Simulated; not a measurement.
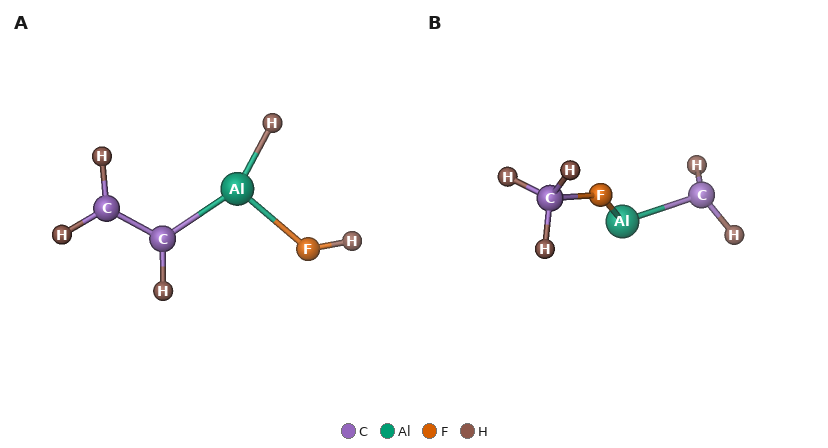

2 stationary structures of one formula. State: charge +1, singlet. Geometries: PBE0-D4/def2-TZVP. Electronic energies: PBE0-D4/def2-TZVPP, without zero-point energy. No frequency run is at hand to confirm each as a minimum. Each is one conformer, not always the lowest.

> Which is lowest in energy, and by how much?

A is lowest; B lies 2.276 eV above it.

Time and hardware: two timed runs behind this (PBE0-D4/def2-TZVPP; inputs of 9 atoms) took 3 s of wall time each, on 2 threads of Arm Neoverse V2. The hosts were shared with other jobs. The program was a development build.
